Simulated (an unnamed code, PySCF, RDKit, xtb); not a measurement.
# Isomers of Al2N2H6Cl2, a sample narrowed down, part 2 of 3

Which of a sample of isomers of Al2N2H6Cl2 is the most stable in the gas at 298.15 K, and what are its properties? The sample is small against all isomers, and the most stable one of this formula need not be in it. One structure proposed beforehand is put among the starts (marked given), to see whether the search confirms or beats it.

xtb, the unnamed code and PySCF; isolated molecules.

### Step 6. The relaxed candidates

| label | spin | r2SCAN-D4/def2-SVP (kcal/mol) | PBE0-D4/def2-SVP, relaxed (kcal/mol) | time |
| --- | --- | --- | --- | --- |
| c585a | singlet | 1.2 | 0.0 | 23 s |
| c688a | singlet | 2.7 | 0.4 | 42 s |
| c521a | singlet | 0.0 | 1.0 | 19 s |

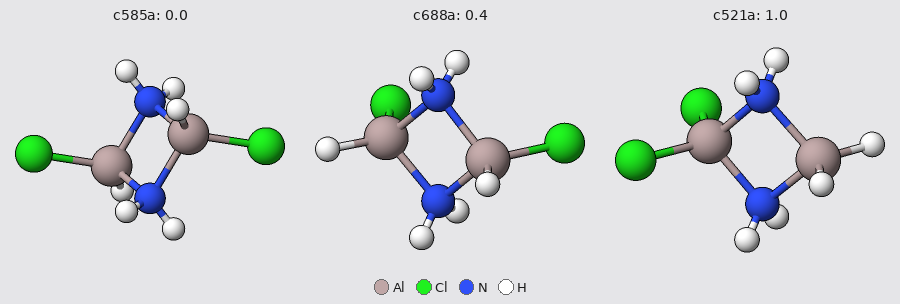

The relaxed structures, with energies at PBE0-D4/def2-SVP in kcal/mol.

### Step 7. Harmonic analysis of the finalists

The lowest few go on as finalists. In this search the thermal terms come from GFN2-xTB at its own nearest minimum. The first, c688a:

start.xyz

```xyz
12
c688a
Al    -0.007893    -1.320795     0.512471
Al     0.240532     1.256138    -0.609381
Cl    -1.773865    -1.769043     1.610290
Cl    -1.349184     2.636964    -0.307852
N      0.661806     0.417662     1.105989
N     -0.526975    -0.455141    -1.162159
H      1.136985    -2.396287     0.326250
H      0.126582     0.808450     1.884882
H      1.643299     0.445060     1.386125
H      1.527564     1.655595    -1.437690
H     -1.540168    -0.415292    -1.295189
H     -0.138693    -0.863321    -2.013736
```

Command:

```console
xtb start.xyz --gfn 2 --ohess tight
```

Log, shortened:

```text
[...]
         ::                     SUMMARY                     ::
         :::::::::::::::::::::::::::::::::::::::::::::::::::::
         :: total energy             -20.403490531046 Eh    ::
         :: gradient norm              0.000162445708 Eh/a0 ::
         :: HOMO-LUMO gap              6.819422311047 eV    ::
         ::.................................................::
         :: SCC energy               -20.528993432418 Eh    ::
         :: -> isotropic ES            0.086860513404 Eh    ::
         :: -> anisotropic ES          0.009886344906 Eh    ::
         :: -> anisotropic XC          0.002665239748 Eh    ::
         :: -> dispersion             -0.010125793630 Eh    ::
         :: repulsion energy           0.125502901372 Eh    ::
         :: add. restraining           0.000000000000 Eh    ::
         :: total charge               0.000000000000 e     ::
         :::::::::::::::::::::::::::::::::::::::::::::::::::::
[...]
          | TOTAL ENERGY              -20.403490531067 Eh   |
          | TOTAL ENTHALPY            -20.325854095348 Eh   |
          | TOTAL FREE ENERGY         -20.373143927453 Eh   |
          | GRADIENT NORM               0.000162667183 Eh/α |
[...]
```

### Step 8. Thermal terms of the finalists

As xtb prints them, at 298.15 K, with its own treatment of low modes:

| label | SMILES | spin | lowest mode (cm⁻¹) | zero-point (kcal/mol) | G − E (kcal/mol) |
| --- | --- | --- | --- | --- | --- |
| c585a | [Cl][AlH-]1[NH2+][AlH-]([Cl])[NH2+]1 | singlet | 8i | 41.4 | 18.8 |
| c688a | [Cl][AlH-]1[NH2+][AlH-]([Cl])[NH2+]1 | singlet | 32 | 41.4 | 19.0 |
| c521a | [Cl][Al]1([Cl])[NH2][AlH2][NH2]1 ‡ | singlet | 20 | 41.1 | 18.6 |

‡ marks the bonded skeleton alone, with all bonds drawn single: no Lewis structure was assigned that passes a check against the bond lengths.

c585a keeps an imaginary mode, a small one that points to a nearly free motion; the harmonic terms are rough for it.

### Step 9. Last filter: a higher level

Single points at CCSD(T)/def2-SVP + MP2/def2-TZVPP - MP2/def2-SVP on the refined geometries decide the order.

c585a, CCSD(T)/def2-SVP:

input.yaml

```yaml
crystal:
  periodic: [false, false, false]
  atoms:
    - {symbol: Al, position_ang: [-1.424650, -1.560073, -0.458649]}
    - {symbol: Al, position_ang: [-1.903500, 1.217043, -0.470624]}
    - {symbol: Cl, position_ang: [-2.970881, -2.684840, -1.402598]}
    - {symbol: Cl, position_ang: [-0.355262, 2.338344, 0.474127]}
    - {symbol: N, position_ang: [-1.018391, -0.065281, -1.651025]}
    - {symbol: "N", position_ang: [-2.311648, -0.278051, 0.720696]}
    - {symbol: H, position_ang: [-0.160912, -2.271869, 0.166658]}
    - {symbol: H, position_ang: [-0.024987, 0.128833, -1.790290]}
    - {symbol: H, position_ang: [-1.429975, -0.163822, -2.580988]}
    - {symbol: H, position_ang: [-3.166230, 1.931340, -1.095146]}
    - {symbol: H, position_ang: [-1.901721, -0.179910, 1.651427]}
    - {symbol: H, position_ang: [-3.305283, -0.472329, 0.858114]}
basis:
  gaussian:
    orbitals: def2-SVP
correlation:
  method: ccsd_t
  frozen_orbitals: {"N": 1, Al: 5, Cl: 5, H: 0}
magnetization:
  spin_polarized: false
  initial_magnetization: 0
```

Command:

```console
dft run input.yaml --threads 2 --pin off --max-ram 6090MiB --events-out events.jsonl --progress --plain --runs-dir runs
```

Log, shortened:

```text
Warning: RAYON_NUM_THREADS=2 ignored (pool sized by the plan → 2); use --threads N
Functional definition: HF
  name "HF"
[...]
1230 factors; integrals over basis functions are off by at most 1.1e-3 eV
[...]
mean field -41225.99613616 eV, -1515.0274140200 hartree, gradient 3.0e-6 eV, S^2 0.000000; 0 other end points of the search recorded, 0 dependent functions left out
22 core orbitals not correlated: weight in the atoms' cores, before any rotation towards them, 1.000 or more for the frozen orbitals, at most 0.000 for the correlated occupied ones
reference -41225.99613616 eV, -1515.0274140200 hartree; 18, 18 occupied and 90, 90 virtual orbitals, 1230 factors
second order -20.26177840 eV of doubles, -0.00000000 eV of singles
cycle   1  -21.37623190 eV  change    -1.1e0 eV  update   8.7e-2
[...]
cycle   8  -21.92431466 eV  change   -4.0e-6 eV  update   1.6e-5
perturbative correction -0.49512861 eV, -0.0181956407 hartree
Total energy: -41248.41557943 eV, -1515.8513133636 hartree
```

Wall time 20 s (2 threads of Arm Neoverse V2, shared host); peak memory 0.69 GiB.

### Step 10. c585a at MP2/def2-TZVPP

input.yaml

```yaml
crystal:
  periodic: [false, false, false]
  atoms:
    - symbol: Al
      position_ang: [-1.424650, -1.560073, -0.458649]
    - symbol: Al
      position_ang: [-1.903500, 1.217043, -0.470624]
    - symbol: Cl
      position_ang: [-2.970881, -2.684840, -1.402598]
    - symbol: Cl
      position_ang: [-0.355262, 2.338344, 0.474127]
    - symbol: N
      position_ang: [-1.018391, -0.065281, -1.651025]
    - symbol: N
      position_ang: [-2.311648, -0.278051, 0.720696]
    - symbol: H
      position_ang: [-0.160912, -2.271869, 0.166658]
    - symbol: H
      position_ang: [-0.024987, 0.128833, -1.790290]
    - symbol: H
      position_ang: [-1.429975, -0.163822, -2.580988]
    - symbol: H
      position_ang: [-3.166230, 1.931340, -1.095146]
    - symbol: H
      position_ang: [-1.901721, -0.179910, 1.651427]
    - symbol: H
      position_ang: [-3.305283, -0.472329, 0.858114]
basis:
  gaussian:
    orbitals: def2-TZVPP
total_charge: 0
correlation:
  method: mp2
  frozen_orbitals: {"N": 1, Al: 5, Cl: 5, H: 0}
```

Command:

```console
dft run input.yaml --threads 2 --pin off --max-ram 6090MiB --events-out events.jsonl --progress --plain --runs-dir runs
```

Log, shortened:

```text
Warning: RAYON_NUM_THREADS=2 ignored (pool sized by the plan → 2); use --threads N
[... 2 set-up lines as earlier in the session ...]
[...]
1840 factors; integrals over basis functions are off by at most 1.1e-3 eV
[...]
mean field -41242.70361339 eV, -1515.6414024835 hartree, gradient 3.8e-6 eV, S^2 0.000000; 0 other end points of the search recorded, 0 dependent functions left out
22 core orbitals not correlated: weight in the atoms' cores, before any rotation towards them, 1.000 or more for the frozen orbitals, at most 0.000 for the correlated occupied ones
reference -41242.70361339 eV, -1515.6414024835 hartree; 18, 18 occupied and 274, 274 virtual orbitals, 1840 factors
second order -26.58962032 eV of doubles, -0.00000000 eV of singles
Total energy: -41269.29323371 eV, -1516.6185530071 hartree
```

Run time: 13 s. Hardware: 2 threads of Arm Neoverse V2, shared host; peak memory 0.98 GiB.

### Step 11. c688a at CCSD(T)/def2-SVP

input.yaml

```yaml
crystal:
  periodic: [false, false, false]
  atoms:
    - {symbol: Al, position_ang: [-0.007893, -1.320795, 0.512471]}
    - {symbol: Al, position_ang: [0.240532, 1.256138, -0.609381]}
    - {symbol: Cl, position_ang: [-1.773865, -1.769043, 1.610290]}
    - {symbol: Cl, position_ang: [-1.349184, 2.636964, -0.307852]}
    - {symbol: N, position_ang: [0.661806, 0.417662, 1.105989]}
    - {symbol: "N", position_ang: [-0.526975, -0.455141, -1.162159]}
    - {symbol: H, position_ang: [1.136985, -2.396287, 0.326250]}
    - {symbol: H, position_ang: [0.126582, 0.808450, 1.884882]}
    - {symbol: H, position_ang: [1.643299, 0.445060, 1.386125]}
    - {symbol: H, position_ang: [1.527564, 1.655595, -1.437690]}
    - {symbol: H, position_ang: [-1.540168, -0.415292, -1.295189]}
    - {symbol: H, position_ang: [-0.138693, -0.863321, -2.013736]}
basis:
  gaussian: {orbitals: def2-SVP}
correlation: {method: ccsd_t, frozen_orbitals: {"N": 1, Al: 5, Cl: 5, H: 0}}
```

Command:

```console
dft run input.yaml --threads 2 --pin off --max-ram 6090MiB --events-out events.jsonl --progress --plain --runs-dir runs
```

Log, shortened:

```text
Warning: RAYON_NUM_THREADS=2 ignored (pool sized by the plan → 2); use --threads N
[... 2 set-up lines as earlier in the session ...]
[...]
1230 factors; integrals over basis functions are off by at most 1.1e-3 eV
[...]
mean field -41225.97794786 eV, -1515.0267456125 hartree, gradient 2.5e-6 eV, S^2 0.000000; 0 other end points of the search recorded, 0 dependent functions left out
22 core orbitals not correlated: weight in the atoms' cores, before any rotation towards them, 1.000 or more for the frozen orbitals, at most 0.000 for the correlated occupied ones
reference -41225.97794786 eV, -1515.0267456125 hartree; 18, 18 occupied and 90, 90 virtual orbitals, 1230 factors
second order -20.26892817 eV of doubles, -0.00000000 eV of singles
cycle   1  -21.38315783 eV  change    -1.1e0 eV  update   8.7e-2
[...]
cycle   8  -21.93147317 eV  change   -4.0e-6 eV  update   1.6e-5
perturbative correction -0.49635130 eV, -0.0182405737 hartree
Total energy: -41248.40577233 eV, -1515.8509529594 hartree
```

It took 20 s on 2 threads of Arm Neoverse V2, shared host; peak memory 0.69 GiB.

### Step 12. Free energies and the winner

Energies in kcal/mol from c585a; G adds the thermal terms to the CCSD(T)/def2-SVP + MP2/def2-TZVPP - MP2/def2-SVP energy. The columns left of the relaxed level are at the tight-binding geometries.

| label | SMILES | spin | GFN2-xTB | HF/STO-3G | r2SCAN-D4/def2-SVP | PBE0-D4/def2-SVP | HF/def2-SVP | MP2/def2-SVP | CCSD(T)/def2-SVP + MP2/def2-TZVPP - MP2/def2-SVP | G | share at equilibrium | T1 |
| --- | --- | --- | --- | --- | --- | --- | --- | --- | --- | --- | --- | --- |
| c585a | [Cl][AlH-]1[NH2+][AlH-]([Cl])[NH2+]1 | singlet | 0.0 | 0.0 | 0.0 | 0.0 | 0.0 | 0.0 | 0.0 | 0.0 | 65.4 % | 0.009 |
| c688a | [Cl][AlH-]1[NH2+][AlH-]([Cl])[NH2+]1 | singlet | -0.9 | 0.6 | 1.5 | 0.4 | 0.4 | 0.3 | 0.4 | 0.7 | 20.9 % | 0.009 |
| c521a | [Cl][Al]1([Cl])[NH2][AlH2][NH2]1 ‡ | singlet | 7.6 | 3.1 | -1.2 | 1.0 | 1.3 | 0.7 | 1.0 | 0.9 | 13.6 % | 0.009 |

‡ marks the bonded skeleton alone, with all bonds drawn single: no Lewis structure was assigned that passes a check against the bond lengths.

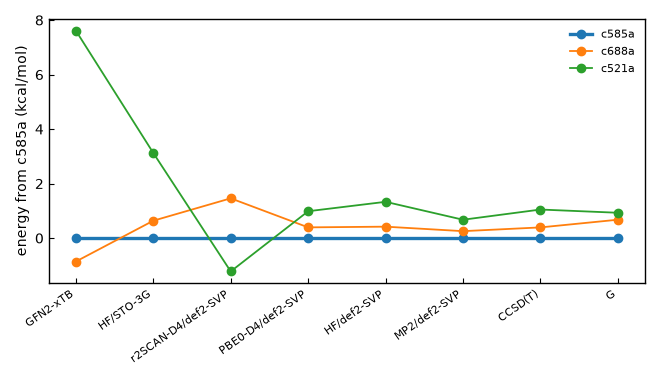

The finalists at each level, measured from c585a.

Lowest found: c585a, `[Cl][AlH-]1[NH2+][AlH-]([Cl])[NH2+]1`, a singlet. Bond lengths: Al1–Cl3 2.132 Å, Al2–Cl4 2.132 Å, Al1–N5 1.955 Å, Al2–N5 1.955 Å, Al1–N6 1.955 Å, Al2–N6 1.955 Å, Al1–H7 1.579 Å, N5–H8 1.022 Å, N5–H9 1.022 Å, Al2–H10 1.579 Å, N6–H11 1.022 Å, N6–H12 1.022 Å. Some angles: Cl3–Al1–N5 106.5°, Cl3–Al1–N6 106.5°, N5–Al1–N6 87.8°, Cl4–Al2–N5 106.5°, Cl4–Al2–N6 106.5°, N5–Al2–N6 87.8°, Al1–N5–Al2 92.2°, Al1–N6–Al2 92.2°, Cl3–Al1–H7 121.2°, N5–Al1–H7 114.8°.

```xyz
12

Al   -1.4246   -1.5601   -0.4586
Al   -1.9035    1.2170   -0.4706
Cl   -2.9709   -2.6848   -1.4026
Cl   -0.3553    2.3383    0.4741
N    -1.0184   -0.0653   -1.6510
N    -2.3116   -0.2781    0.7207
H    -0.1609   -2.2719    0.1667
H    -0.0250    0.1288   -1.7903
H    -1.4300   -0.1638   -2.5810
H    -3.1662    1.9313   -1.0951
H    -1.9017   -0.1799    1.6514
H    -3.3053   -0.4723    0.8581
```

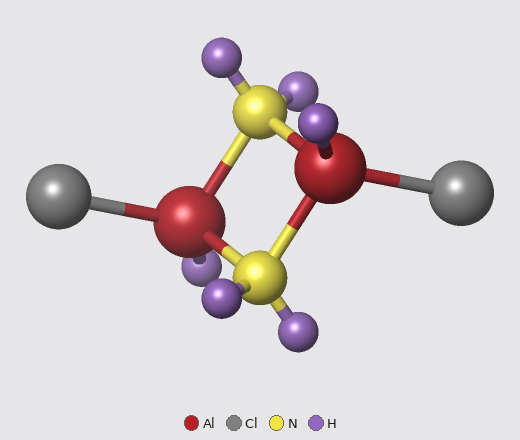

The lowest structure found, seen from a chosen angle (aluminium red, chlorine grey, nitrogen yellow, hydrogen purple).

### Step 13. Density, orbitals and dipole (PBE0/def2-SVPD)

input.yaml

```yaml
crystal:
  periodic: [false, false, false]
  atoms:
    - {symbol: Al, position_ang: [-1.424650, -1.560073, -0.458649]}
    - {symbol: Al, position_ang: [-1.903500, 1.217043, -0.470624]}
    - {symbol: Cl, position_ang: [-2.970881, -2.684840, -1.402598]}
    - {symbol: Cl, position_ang: [-0.355262, 2.338344, 0.474127]}
    - {symbol: "N", position_ang: [-1.018391, -0.065281, -1.651025]}
    - {symbol: "N", position_ang: [-2.311648, -0.278051, 0.720696]}
    - {symbol: H, position_ang: [-0.160912, -2.271869, 0.166658]}
    - {symbol: H, position_ang: [-0.024987, 0.128833, -1.790290]}
    - {symbol: H, position_ang: [-1.429975, -0.163822, -2.580988]}
    - {symbol: H, position_ang: [-3.166230, 1.931340, -1.095146]}
    - {symbol: H, position_ang: [-1.901721, -0.179910, 1.651427]}
    - {symbol: H, position_ang: [-3.305283, -0.472329, 0.858114]}
basis:
  gaussian: {orbitals: def2-SVPD}
hamiltonian: {xc: {name: PBE0}}
output: {forces: true, orbitals: {seedname: orbitals}}
```

Command:

```console
dft run input.yaml --threads 2 --pin off --max-ram 6090MiB --events-out events.jsonl --progress --plain --runs-dir runs
```

Log, shortened:

```text
Warning: RAYON_NUM_THREADS=2 ignored (pool sized by the plan → 2); use --threads N
[... 2 set-up lines as earlier in the session ...]
[...]
1776 factors; integrals over basis functions are off by at most 1.1e-3 eV
[...]
mean field -41293.91119353 eV, -1517.5232463437 hartree, gradient 1.7e-5 eV, S^2 0.000000; 0 other end points of the search recorded, 0 dependent functions left out
[...]
Atom 7 at    -0.024987     0.128833    -1.790290 Å, force    -0.099820    -0.016899     0.025145 eV/Å
Atom 8 at    -1.429975    -0.163822    -2.580988 Å, force     0.032345     0.005967     0.099134 eV/Å
Atom 9 at    -3.166230     1.931340    -1.095146 Å, force     0.013883    -0.000837     0.007579 eV/Å
Atom 10 at    -1.901721    -0.179910     1.651427 Å, force    -0.032081    -0.005822    -0.099241 eV/Å
Atom 11 at    -3.305283    -0.472329     0.858114 Å, force     0.099885     0.017004    -0.024864 eV/Å
Dipole moment:    -0.001182     0.000483    -0.000612 e Å
```

It took 8.4 s on 2 threads of Arm Neoverse V2, shared host; peak memory 0.64 GiB.

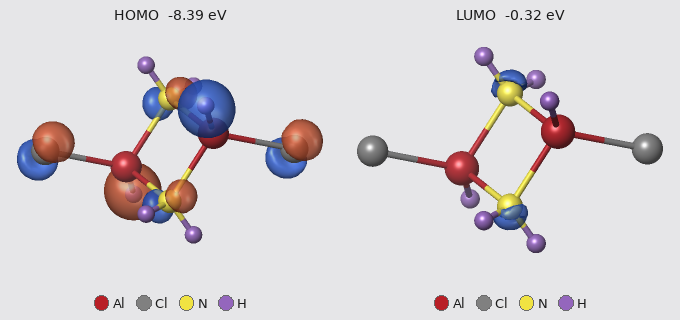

Frontier orbitals of this run, surfaces at ±0.2 Å^-3/2.

(Continued in part 3 of 3.)
